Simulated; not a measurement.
# 2H-TiBr₂ monolayer from above and from the side

2H-TiBr₂ monolayer; a = 3.423 Å in the plane. Cell and atoms were relaxed with PBE with D3(BJ) dispersion.

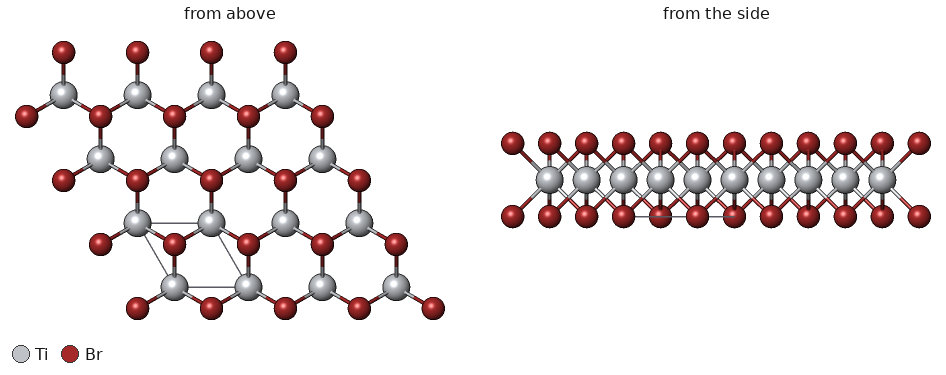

From bottom to top the planes hold Br, Ti, Br, and the layer measures 3.39 Å from the lowest to the highest nuclei. Around each Ti lie six Br, at the corners of a trigonal prism, 2.60 Å away. Seen from above, the lower neighbours of Ti hide right under the upper ones, as in any trigonal prism that stands upright.

The run (cell relaxation, PBE-D3(BJ), TiBr2, 3 atoms, k-mesh 12×12×1, cutoff 420 eV) took 42 s on 2 threads of Arm Neoverse V1, shared host.
